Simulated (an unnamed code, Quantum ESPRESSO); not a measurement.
# Tuning the work function of W(100), part 3 of 7

Which overlayers raise and which lower the work function of W(100), and does electronegativity predict it?

Quantum ESPRESSO 7.5; plane-wave DFT, PBE, GBRV ultrasoft pseudopotentials; geometry by the unnamed code with PAW datasets.

So far. Step 3 (SCF with pw.x, clean face): The run needed 29 iterations to bring the estimated error under 1e-07 Ry; the largest force on any atom, held or free, is 1.18 eV/Å. Step 3 (SCF with pw.x, clean face): Inside the slab this potential holds the local part of the pseudopotentials, which can be repulsive at the nuclei; only its value in the vacuum has a meaning of its own.

## Step 4: Projections on atomic orbitals, clean face

projwfc.x splits the states by atom and orbital; the spilling says how much the atomic basis misses.

clean.pdos.in

```
&projwfc
  prefix = 'clean.esm'
  outdir = './out'
  filpdos = 'clean.pdos'
  Emin = -12.189
  Emax = -0.189
  DeltaE = 0.1
  ngauss = 0
  degauss = 0.01
/
```

Run with:

```console
OMP_NUM_THREADS=1 mpirun -n 4 projwfc.x -in clean.pdos.in > clean.pdos.out
```

Numbers of over 12 decimals in the logs are rounded to 6 here.

Output:

```text
[banner, memory and clock lines left out]
Program PROJWFC v.7.5 starts

          URL

     ./out/clean.esm.save/

     IMPORTANT: XC functional enforced from input :
     Exchange-correlation= PBE
                           (   1   4   3   4   0   0   0)
     Any further DFT definition will be discarded
     Please, verify this is what you really want

     negative rho (up, down):  3.309E-01 0.000E+00

     Gaussian broadening (read from input): ngauss,degauss=   0    0.010000

     Calling projwave ....
     one sub-group per band group will be used

     linear algebra parallelized on   4 procs

  Problem Sizes
  natomwfc =           65
  nx       =           33
  nbnd     =           42
  nkstot   =           15
  npwx     =         1689
  nkb      =          130

     Atomic states used for projection
     (read from pseudopotential files):

     state #   1: atom   1 (W  ), wfc  1 (l=0 m= 1)
     state #   2: atom   1 (W  ), wfc  2 (l=1 m= 1)
     state #   3: atom   1 (W  ), wfc  2 (l=1 m= 2)
     state #   4: atom   1 (W  ), wfc  2 (l=1 m= 3)
     state #   5: atom   1 (W  ), wfc  3 (l=2 m= 1)
     state #   6: atom   1 (W  ), wfc  3 (l=2 m= 2)
     state #   7: atom   1 (W  ), wfc  3 (l=2 m= 3)
     state #   8: atom   1 (W  ), wfc  3 (l=2 m= 4)
     state #   9: atom   1 (W  ), wfc  3 (l=2 m= 5)
     state #  10: atom   1 (W  ), wfc  4 (l=0 m= 1)
     state #  11: atom   1 (W  ), wfc  5 (l=1 m= 1)
     state #  12: atom   1 (W  ), wfc  5 (l=1 m= 2)
     state #  13: atom   1 (W  ), wfc  5 (l=1 m= 3)
     state #  14: atom   2 (W  ), wfc  1 (l=0 m= 1)
     state #  15: atom   2 (W  ), wfc  2 (l=1 m= 1)
     state #  16: atom   2 (W  ), wfc  2 (l=1 m= 2)
     state #  17: atom   2 (W  ), wfc  2 (l=1 m= 3)
     state #  18: atom   2 (W  ), wfc  3 (l=2 m= 1)
     state #  19: atom   2 (W  ), wfc  3 (l=2 m= 2)
     state #  20: atom   2 (W  ), wfc  3 (l=2 m= 3)
     state #  21: atom   2 (W  ), wfc  3 (l=2 m= 4)
     state #  22: atom   2 (W  ), wfc  3 (l=2 m= 5)
     state #  23: atom   2 (W  ), wfc  4 (l=0 m= 1)
     state #  24: atom   2 (W  ), wfc  5 (l=1 m= 1)
     state #  25: atom   2 (W  ), wfc  5 (l=1 m= 2)
     state #  26: atom   2 (W  ), wfc  5 (l=1 m= 3)
     state #  27: atom   3 (W  ), wfc  1 (l=0 m= 1)
     state #  28: atom   3 (W  ), wfc  2 (l=1 m= 1)
     state #  29: atom   3 (W  ), wfc  2 (l=1 m= 2)
     state #  30: atom   3 (W  ), wfc  2 (l=1 m= 3)
     state #  31: atom   3 (W  ), wfc  3 (l=2 m= 1)
     state #  32: atom   3 (W  ), wfc  3 (l=2 m= 2)
     state #  33: atom   3 (W  ), wfc  3 (l=2 m= 3)
     state #  34: atom   3 (W  ), wfc  3 (l=2 m= 4)
     state #  35: atom   3 (W  ), wfc  3 (l=2 m= 5)
     state #  36: atom   3 (W  ), wfc  4 (l=0 m= 1)
     state #  37: atom   3 (W  ), wfc  5 (l=1 m= 1)
     state #  38: atom   3 (W  ), wfc  5 (l=1 m= 2)
     state #  39: atom   3 (W  ), wfc  5 (l=1 m= 3)
     state #  40: atom   4 (W  ), wfc  1 (l=0 m= 1)
     state #  41: atom   4 (W  ), wfc  2 (l=1 m= 1)
     state #  42: atom   4 (W  ), wfc  2 (l=1 m= 2)
     state #  43: atom   4 (W  ), wfc  2 (l=1 m= 3)
     state #  44: atom   4 (W  ), wfc  3 (l=2 m= 1)
     state #  45: atom   4 (W  ), wfc  3 (l=2 m= 2)
     state #  46: atom   4 (W  ), wfc  3 (l=2 m= 3)
     state #  47: atom   4 (W  ), wfc  3 (l=2 m= 4)
     state #  48: atom   4 (W  ), wfc  3 (l=2 m= 5)
     state #  49: atom   4 (W  ), wfc  4 (l=0 m= 1)
     state #  50: atom   4 (W  ), wfc  5 (l=1 m= 1)
     state #  51: atom   4 (W  ), wfc  5 (l=1 m= 2)
     state #  52: atom   4 (W  ), wfc  5 (l=1 m= 3)
     state #  53: atom   5 (W  ), wfc  1 (l=0 m= 1)
     state #  54: atom   5 (W  ), wfc  2 (l=1 m= 1)
     state #  55: atom   5 (W  ), wfc  2 (l=1 m= 2)
     state #  56: atom   5 (W  ), wfc  2 (l=1 m= 3)
     state #  57: atom   5 (W  ), wfc  3 (l=2 m= 1)
     state #  58: atom   5 (W  ), wfc  3 (l=2 m= 2)
     state #  59: atom   5 (W  ), wfc  3 (l=2 m= 3)
     state #  60: atom   5 (W  ), wfc  3 (l=2 m= 4)
     state #  61: atom   5 (W  ), wfc  3 (l=2 m= 5)
     state #  62: atom   5 (W  ), wfc  4 (l=0 m= 1)
     state #  63: atom   5 (W  ), wfc  5 (l=1 m= 1)
     state #  64: atom   5 (W  ), wfc  5 (l=1 m= 2)
     state #  65: atom   5 (W  ), wfc  5 (l=1 m= 3)

[... projections of each state ...]
Lowdin Charges:

     Atom #   1: total charge =  13.9194, s =  2.4293,
     Atom #   1: total charge =  13.9194, p =  6.8283, pz=  2.2076, px=  2.3103, py=  2.3103,
     Atom #   1: total charge =  13.9194, d =  4.6618, dz2=  0.7702, dxz=  1.0095, dyz=  1.0095, dx2-y2=  0.8900, dxy=  0.9826,
     Atom #   2: total charge =  14.0673, s =  2.3212,
     Atom #   2: total charge =  14.0673, p =  7.0818, pz=  2.3899, px=  2.3460, py=  2.3460,
     Atom #   2: total charge =  14.0673, d =  4.6643, dz2=  0.7489, dxz=  1.0813, dyz=  1.0813, dx2-y2=  0.7078, dxy=  1.0450,
     Atom #   3: total charge =  13.9569, s =  2.3051,
     Atom #   3: total charge =  13.9569, p =  7.0113, pz=  2.3354, px=  2.3379, py=  2.3379,
     Atom #   3: total charge =  13.9569, d =  4.6405, dz2=  0.7722, dxz=  1.0225, dyz=  1.0225, dx2-y2=  0.8036, dxy=  1.0198,
     Atom #   4: total charge =  14.0711, s =  2.3189,
     Atom #   4: total charge =  14.0711, p =  7.0691, pz=  2.3870, px=  2.3410, py=  2.3410,
     Atom #   4: total charge =  14.0711, d =  4.6831, dz2=  0.7431, dxz=  1.0876, dyz=  1.0876, dx2-y2=  0.7124, dxy=  1.0523,
     Atom #   5: total charge =  13.9248, s =  2.4093,
     Atom #   5: total charge =  13.9248, p =  6.8100, pz=  2.1968, px=  2.3066, py=  2.3066,
     Atom #   5: total charge =  13.9248, d =  4.7055, dz2=  0.8010, dxz=  1.0013, dyz=  1.0013, dx2-y2=  0.8365, dxy=  1.0654,
     Spilling Parameter:   0.0009

Note: The following floating-point exceptions are signalling: IEEE_DIVIDE_BY_ZERO IEEE_UNDERFLOW_FLAG
Note: The following floating-point exceptions are signalling: IEEE_DIVIDE_BY_ZERO IEEE_UNDERFLOW_FLAG
Note: The following floating-point exceptions are signalling: IEEE_DIVIDE_BY_ZERO IEEE_UNDERFLOW_FLAG
Note: The following floating-point exceptions are signalling: IEEE_DIVIDE_BY_ZERO IEEE_UNDERFLOW_FLAG
```

Read from the output:

* spilling of the projection: 9.00e-4

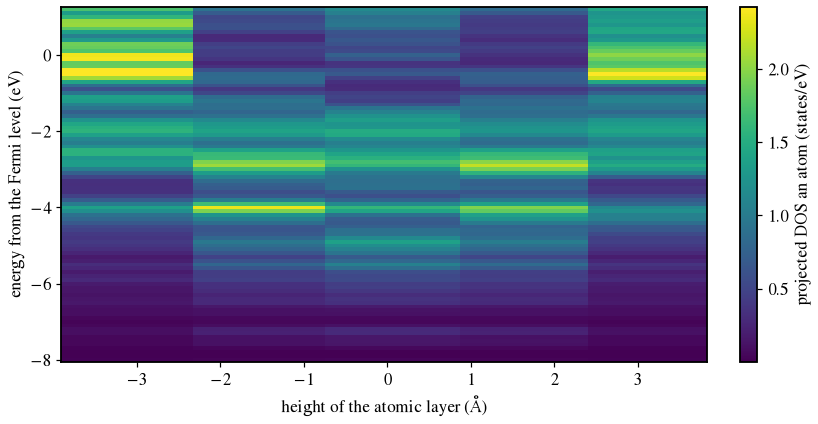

Projected DOS an atom over height of the atomic layer and energy from the Fermi level. Columns are the atomic layers from the bottom up.

The atomic orbitals miss 0.1 % of the occupied states; for empty states the projections can miss much more.

## Step 5: Geometry from the unnamed code, Cu overlayer

Level of this step: plane-wave DFT, PBE, unnamed-code PAW (unnamed code).

System of this step: W(100), 5 layers, one monolayer of Cu on hollow sites. The cell holds 6 atoms: 5 W and 1 Cu. Its edges and angles: a = 3.160 Å, b = 3.160 Å, c = 25.320 Å, α = 90.0°, β = 90.0°, γ = 90.0°. It derives from W. Vacuum lies along c.

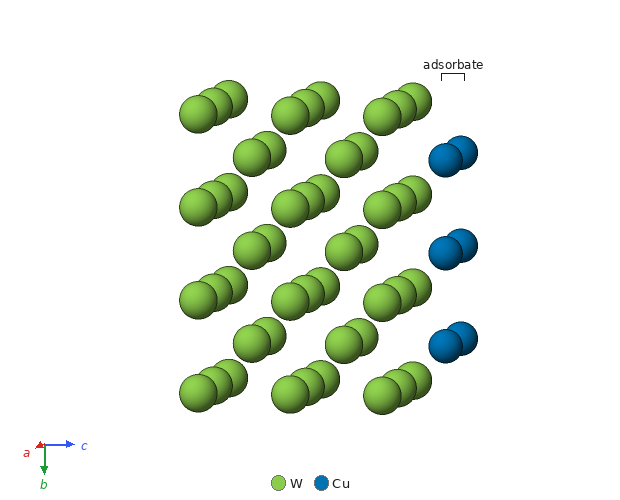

The cell of this step (tungsten green, copper blue). 2×3×1 cells are drawn. Some periodic images of atoms are drawn too.

input.yaml

```yaml
crystal:
  lattice:
    - [3.16, 0.0, 0.0]
    - [0.0, 3.16, 0.0]
    - [0.0, 0.0, 25.32]
  atoms:
    - { symbol: W, position: [0.0, 0.0, 0.3278041074] }
    - { symbol: W, position: [0.5, 0.5, 0.3902053712] }
    - { symbol: W, position: [0.0, 0.0, 0.4526066351] }
    - { symbol: W, position: [0.5, 0.5, 0.5150078989] }
    - { symbol: W, position: [0.0, 0.0, 0.5774091627] }
    - { symbol: Cu, position: [0.5, 0.5, 0.6528715117] }
kpoints:
  mp_grid: { grid: [8, 8, 1] }
hamiltonian:
  xc: pbe
scf:
  occupations: { method: fermi_dirac, width: 0.1 }
  convergence: { dr2_threshold: 1.0e-08 }
efield:
  axis: 3
  dipole_correction: true
  ramp_position: 0.97
  ramp_width: 0.04
relax:
  f_tol: 0.01
  constraints: [{ sites: [0, 1, 2] }]
output:
  write_potential: true
  write_density: true
  volumetric_format: npy
```

Run with:

```console
dft run input.yaml --threads 4 --pin off --max-ram 8192MiB --backend cpu --events-out ev --progress --plain --runs-dir out
```

Output:

```text
[...]
Crystal: 6 atoms, lattice volume = 252.835 Å³
Basis set: ecut = 420 eV, 4957 PW (Γ), exchange–correlation on 48×48×360 points (8 copies of the dense FFT grid, shifted against one another)
Bands: 54, of which v1, the nominal top of the filled ones, is band 45 counted from 1 (44 counted from 0)
Symmetry: 8 space group operations
[...]
F+E_penalty+E_count = -58544.79890435 eV   max|allowed force component| = 8.259e-3 eV/Å
  atoms:
    - { symbol: W, position: [0.0, 0.0, 0.327804] }
    - { symbol: W, position: [0.500000, 0.500000, 0.390205] }
    - { symbol: W, position: [0.0, 0.0, 0.452607] }
    - { symbol: W, position: [0.500000, 0.500000, 0.515849] }
    - { symbol: W, position: [-1.0946957456470983e-18, 0.0, 0.576706] }
    - { symbol: Cu, position: [0.500000, 0.500000, 0.632536] }
[key lines of the parts left out:]
SCF converged after 9 iterations
Free energy (F): -58544.798904 eV
Fermi energy:    5.038749 eV
Dipole field:    D = -0.021000 V/Å  (p = -0.029342 e·Å, saw-weighted, corrected)
Work function:   Φ+ = 4.7502 eV   Φ− = 4.2185 eV
```

Wall time 23 s (4 threads); peak memory 0.69 GiB; 89 s of CPU time.

The steps of the relaxation:

```csv
step,energy less that of the first step (eV),largest force component (eV/Å)
1,0.0000,1.3497
2,-0.2655,0.8194
3,-0.3799,0.3078
4,-0.4023,0.0518
5,-0.4029,0.0083
```

Forces are held to the 8 operations that the run works with; a distortion that breaks them can't arise in this run.

The atoms that moved most (Å):

```csv
atom,dx,dy,dz,length
Cu6,0.000,0.000,-0.515,0.515
W4,0.000,0.000,0.021,0.021
W5,0.000,0.000,-0.018,0.018
```

The relaxed structure:

```cif
data_structure
_symmetry_space_group_name_H-M 'P 1'
_symmetry_Int_Tables_number 1
_cell_length_a 3.1600
_cell_length_b 3.1600
_cell_length_c 25.3200
_cell_angle_alpha 90.000
_cell_angle_beta 90.000
_cell_angle_gamma 90.000
_cell_volume 252.84
loop_
_atom_site_label
_atom_site_type_symbol
_atom_site_fract_x
_atom_site_fract_y
_atom_site_fract_z
_atom_site_occupancy
W1 W 0.00000 0.00000 0.32780 1
W2 W 0.50000 0.50000 0.39021 1
W3 W 0.00000 0.00000 0.45261 1
W4 W 0.50000 0.50000 0.51585 1
W5 W 0.00000 0.00000 0.57671 1
Cu6 Cu 0.50000 0.50000 0.63254 1
```

The relaxation lowers the energy by 67 meV an atom. Held were the atoms numbered 1, 2 and 3; the forces quoted are those on the free ones.

Numbers from this step:

* free energy: -58544.7989 eV
* energy at zero smearing: -58544.7015 eV
* smearing term TS: 0.1949 eV
* Fermi energy: 5.039 eV
* work function of the upper face: 4.750 eV
* work function of the lower face: 4.218 eV
* dipole along the normal: -0.02934 e·Å

## Step 6: Self-consistent run, Cu overlayer

Level of this step: plane-wave DFT, PBE, GBRV ultrasoft pseudopotentials (Quantum ESPRESSO 7.5).

Cu.esm.in

```
&control
  prefix = 'Cu.esm'
  outdir = './out'
  pseudo_dir = './pseudo'
  calculation = 'scf'
  tprnfor = .true.
/
&system
  ibrav = 0
  nat = 6
  ntyp = 2
  ecutwfc = 40
  ecutrho = 200
  occupations = 'smearing'
  smearing = 'mv'
  degauss = 0.02
  assume_isolated = 'esm'
  esm_bc = 'bc1'
/
&electrons
  conv_thr = 1e-07
  mixing_beta = 0.4
  electron_maxstep = 120
  mixing_mode = 'local-TF'
/
ATOMIC_SPECIES
  W   183.8400  w_pbe_v1.2.uspp.F.UPF
  Cu  63.5460  cu_pbe_v1.2.uspp.F.UPF
CELL_PARAMETERS angstrom
  3.16000000000000 0.00000000000000 0.00000000000000
  0.00000000000000 3.16000000000000 0.00000000000000
  0.00000000000000 0.00000000000000 25.32000000000000
ATOMIC_POSITIONS crystal
  W   0.000000000000 0.000000000000 -0.152366072791
  W   0.500000000000 0.500000000000 -0.089964808991
  W   0.000000000000 0.000000000000 -0.027563545091
  W   0.500000000000 0.500000000000 0.035678931696
  W   -0.000000000000 0.000000000000 0.096535799234
  Cu  0.500000000000 0.500000000000 0.152366072791
K_POINTS automatic
  8 8 1 0 0 0
```

Run with:

```console
OMP_NUM_THREADS=1 mpirun -n 4 pw.x -nk 4 -in Cu.esm.in > Cu.esm.out
```

Output:

```text
[banner, memory and clock lines left out]
Program PWSCF v.7.5 starts

          URL

     Message from routine setup:
     using ibrav=0 with symmetry is DISCOURAGED, use correct ibrav instead

     G-vector sticks info

     bravais-lattice index     =            0
     lattice parameter (alat)  =       5.9715  a.u.
     unit-cell volume          =    1706.2178 (a.u.)^3
     number of atoms/cell      =            6
     number of atomic types    =            2
     number of electrons       =        89.00
     number of Kohn-Sham states=           54
     kinetic-energy cutoff     =      40.0000  Ry
     charge density cutoff     =     200.0000  Ry
     scf convergence threshold =      1.0E-07
     mixing beta               =       0.4000
     number of iterations used =            8  local-TF  mixing
     Exchange-correlation= SLA  PW   PBE  PBE
                           (   1   4   3   4   0   0   0)

     Effective Screening Medium Method
     Boundary Conditions: Vacuum-Slab-Vacuum
     total charge in unit cell        =   0.0000
     grid points for fit at edges     =        4

     celldm(1)=   5.971535  celldm(2)=   0.000000  celldm(3)=   0.000000
     celldm(4)=   0.000000  celldm(5)=   0.000000  celldm(6)=   0.000000

     crystal axes: (cart. coord. in units of alat)
               a(1) = (   1.000000   0.000000   0.000000 )
               a(2) = (   0.000000   1.000000   0.000000 )
               a(3) = (   0.000000   0.000000   8.012658 )

     reciprocal axes: (cart. coord. in units 2 pi/alat)
               b(1) = (  1.000000  0.000000  0.000000 )
               b(2) = (  0.000000  1.000000  0.000000 )
               b(3) = (  0.000000  0.000000  0.124803 )

     PseudoPot. # 1 for W  read from file:
     ./pseudo/w_pbe_v1.2.uspp.F.UPF
     Pseudo is Ultrasoft + core correction, Zval = 14.0
     Generated by new atomic code, or converted to UPF format
     Using radial grid of  923 points,  8 beta functions with:
                l(1) =   0
                l(2) =   0
                l(3) =   0
                l(4) =   1
                l(5) =   1
                l(6) =   2
                l(7) =   2
                l(8) =   3
     Q(r) pseudized with  6 coefficients,  rinner =    1.350   1.350   1.350
                                                       1.350   1.350   1.350
                                                       1.350

     PseudoPot. # 2 for Cu read from file:
     ./pseudo/cu_pbe_v1.2.uspp.F.UPF
     Pseudo is Ultrasoft + core correction, Zval = 19.0
     Generated by new atomic code, or converted to UPF format
     Using radial grid of  867 points,  6 beta functions with:
                l(1) =   0
                l(2) =   0
                l(3) =   1
                l(4) =   1
                l(5) =   2
                l(6) =   2
[...]
negative rho (up, down):  3.316E-01 0.000E+00

     total energy              =   -1199.12840148 Ry
     estimated scf accuracy    <       0.00658663 Ry

     iteration #113     ecut=    40.00 Ry     beta= 0.40
     Davidson diagonalization with overlap
     c_bands:  1 eigenvalues not converged
     ethr =  1.07E-06,  avg # of iterations =  2.3

     negative rho (up, down):  3.304E-01 0.000E+00

     total energy              =   -1199.13015097 Ry
     estimated scf accuracy    <       0.01006956 Ry

     iteration #114     ecut=    40.00 Ry     beta= 0.40
     Davidson diagonalization with overlap
     c_bands:  1 eigenvalues not converged
     ethr =  1.07E-06,  avg # of iterations =  2.3

     negative rho (up, down):  3.306E-01 0.000E+00

     total energy              =   -1199.12893618 Ry
     estimated scf accuracy    <       0.00351358 Ry

     iteration #115     ecut=    40.00 Ry     beta= 0.40
     Davidson diagonalization with overlap
     c_bands:  1 eigenvalues not converged
     ethr =  1.07E-06,  avg # of iterations =  5.1

     negative rho (up, down):  3.310E-01 0.000E+00

     total energy              =   -1199.13051146 Ry
     estimated scf accuracy    <       0.00985011 Ry

     iteration #116     ecut=    40.00 Ry     beta= 0.40
     Davidson diagonalization with overlap
     ethr =  1.07E-06,  avg # of iterations =  1.1

     negative rho (up, down):  3.312E-01 0.000E+00

     total energy              =   -1199.13045815 Ry
     estimated scf accuracy    <       0.00169851 Ry

     iteration #117     ecut=    40.00 Ry     beta= 0.40
     Davidson diagonalization with overlap
     ethr =  1.07E-06,  avg # of iterations =  1.0

     negative rho (up, down):  3.309E-01 0.000E+00

     total energy              =   -1199.12980240 Ry
     estimated scf accuracy    <       0.00016273 Ry

     iteration #118     ecut=    40.00 Ry     beta= 0.40
     Davidson diagonalization with overlap
     c_bands:  1 eigenvalues not converged
     ethr =  1.83E-07,  avg # of iterations = 10.2

     negative rho (up, down):  3.304E-01 0.000E+00

     total energy              =   -1199.13016070 Ry
     estimated scf accuracy    <       0.00007744 Ry

     iteration #119     ecut=    40.00 Ry     beta= 0.40
     Davidson diagonalization with overlap
     c_bands:  1 eigenvalues not converged
     ethr =  8.70E-08,  avg # of iterations =  7.9

     negative rho (up, down):  3.301E-01 0.000E+00

     total energy              =   -1199.13027858 Ry
     estimated scf accuracy    <       0.00004650 Ry

     iteration #120     ecut=    40.00 Ry     beta= 0.40
     Davidson diagonalization with overlap
     c_bands:  1 eigenvalues not converged
     ethr =  5.23E-08,  avg # of iterations =  8.6

     negative rho (up, down):  3.300E-01 0.000E+00

     total energy              =   -1199.13027749 Ry
     estimated scf accuracy    <       0.00000828 Ry

     End of self-consistent calculation

     convergence NOT achieved after 120 iterations: stopping

     XML data file, charge density

Note: The following floating-point exceptions are signalling: IEEE_DIVIDE_BY_ZERO IEEE_UNDERFLOW_FLAG
Note: The following floating-point exceptions are signalling: IEEE_DIVIDE_BY_ZERO IEEE_UNDERFLOW_FLAG
Note: The following floating-point exceptions are signalling: IEEE_DIVIDE_BY_ZERO IEEE_UNDERFLOW_FLAG
Note: The following floating-point exceptions are signalling: IEEE_DIVIDE_BY_ZERO IEEE_UNDERFLOW_FLAG
```

The run ended without convergence. The estimated SCF accuracy went from 1.14e+03 Ry in the first cycle kept to 8.28e-06 Ry at best and 8.28e-06 Ry in the last.

More iterations help only where the error still falls; otherwise the mixing, the start or the set-up has to change.

## Step 7: Relaxation with the unnamed code, Ag overlayer

Level of this step: plane-wave DFT, PBE, unnamed-code PAW (unnamed code).

System of this step: W(100), 5 layers, one monolayer of Ag on hollow sites. The cell holds 6 atoms: 5 W and 1 Ag. Its edges and angles: a = 3.160 Å, b = 3.160 Å, c = 25.320 Å, α = 90.0°, β = 90.0°, γ = 90.0°. It derives from W. Vacuum lies along c.

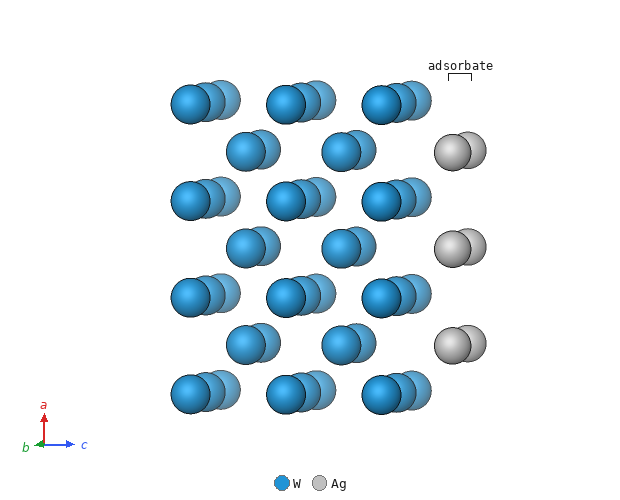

The cell of this step (tungsten blue, silver light grey). 3×2×1 cells are drawn. Some periodic images of atoms are drawn too.

input.yaml, as its differences from the input of step 5:

```diff
@@ -11,3 +11,3 @@
     - { symbol: W, position: [0.0, 0.0, 0.5774091627] }
-    - { symbol: Cu, position: [0.5, 0.5, 0.6528715117] }
+    - { symbol: Ag, position: [0.5, 0.5, 0.6605551078] }
 kpoints:
```

Run with:

```console
dft run input.yaml --threads 4 --pin off --max-ram 8192MiB --backend cpu --events-out ev --progress --plain --runs-dir out
```

Output:

```text
[...]
Crystal: 6 atoms, lattice volume = 252.835 Å³
Basis set: ecut = 420 eV, 4957 PW (Γ), exchange–correlation on 48×48×360 points (8 copies of the dense FFT grid, shifted against one another)
Bands: 54, of which v1, the nominal top of the filled ones, is band 45 counted from 1 (44 counted from 0)
Symmetry: 8 space group operations
[...]
F+E_penalty+E_count = -59510.23229551 eV   max|allowed force component| = 2.319e-3 eV/Å
  atoms:
    - { symbol: W, position: [0.0, 0.0, 0.327804] }
    - { symbol: W, position: [0.500000, 0.500000, 0.390205] }
    - { symbol: W, position: [0.0, 0.0, 0.452607] }
    - { symbol: W, position: [0.500000, 0.500000, 0.515831] }
    - { symbol: W, position: [-2.134581778387283e-18, 0, 0.576038] }
    - { symbol: Ag, position: [0.500000, 0.500000, 0.650721] }
[key lines of the parts left out:]
SCF converged after 7 iterations
Free energy (F): -59510.232296 eV
Fermi energy:    5.660955 eV
Dipole field:    D = -0.003163 V/Å  (p = -0.004419 e·Å, saw-weighted, corrected)
Work function:   Φ+ = 4.3157 eV   Φ− = 4.2356 eV
```

Run time: 21 s. Hardware: 4 threads; peak memory 0.69 GiB; 82 s of CPU time.

The steps of the relaxation:

```csv
step,energy less that of the first step (eV),largest force component (eV/Å)
1,0.0000,0.7319
2,-0.0685,0.8569
3,-0.0919,0.2485
4,-0.0967,0.0333
5,-0.0968,0.0023
```

Forces are held to the 8 operations that the run works with; a distortion that breaks them can't arise in this run.

The atoms that moved most (Å):

```csv
atom,dx,dy,dz,length
Ag6,0.000,0.000,-0.249,0.249
W5,0.000,0.000,-0.035,0.035
W4,0.000,0.000,0.021,0.021
```

The relaxation lowers the energy by 16 meV an atom. Held were the atoms numbered 1, 2 and 3; the forces quoted are those on the free ones.

Numbers from this step:

- free energy: -59510.2323 eV
- energy at zero smearing: -59510.1402 eV
- smearing term TS: 0.1841 eV
- Fermi energy: 5.661 eV
- work function of the upper face: 4.316 eV
- work function of the lower face: 4.236 eV
- dipole along the normal: -0.004419 e·Å

(Part 3 of 7 ends here.)

[Logs are printed without paths, hosts, clocks, repeated set-up lines and the standing remarks that a program may print on its own settings, such as how far it seeks lower states.]

[Hosts, paths, dates, database ids (printed as entryN), source tags and the programs' standing remarks are cut or masked in the printed files.]

[Maps of the electrostatic potential energy from the unnamed code leave out the sawtooth potential of an applied field or a dipole correction, so their vacuum need not be flat; planar profiles and work functions include it.]
